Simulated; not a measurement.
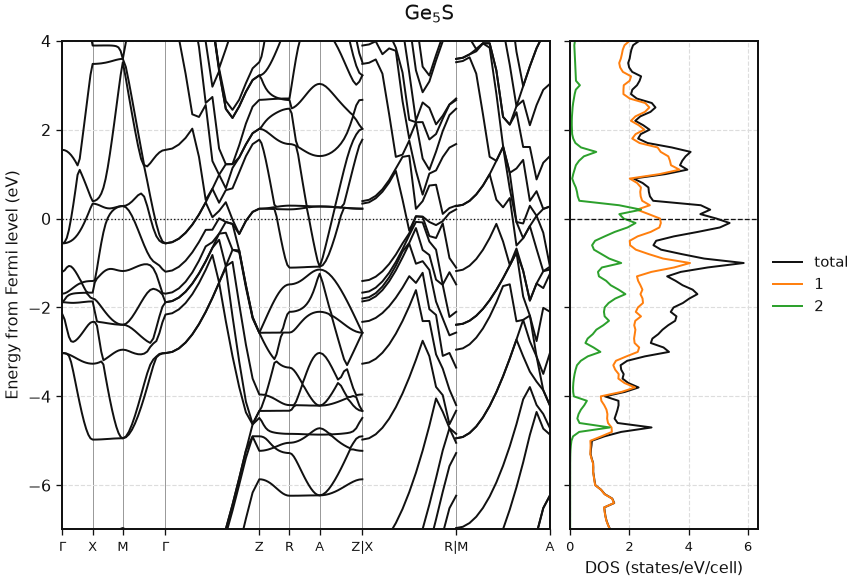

Band structure and density of states. Energies are counted from the Fermi level. The partial curves are projected on Löwdin-orthogonalised atomic shells.

Calculation on Ge₅S, space group P4/mmm, 6 atoms in the cell.

Level of theory: DFT PBE, scalar-relativistic, plane waves, PAW, no spin polarisation, 6×6×14 k mesh, 420 eV cutoff, Gaussian smearing of 0.1 eV.

Question: The numbered curves are projections. Which is which? The candidates: Ge, S.

Answer: 1 is Ge; 2 is S.

Question: Is there a gap at the Fermi level?

Answer: A metal: 3 bands cross the Fermi level along this path.

The structure is an invented one, so it need not be a known or stable phase.

The PBE single point behind this (6 atoms in its input) needed 3.6 min (wall time) on one thread of Intel Xeon Platinum 8259CL (Skylake/Cascade Lake), with a peak memory of 0.98 GiB. The host was shared, and the program was a development build.
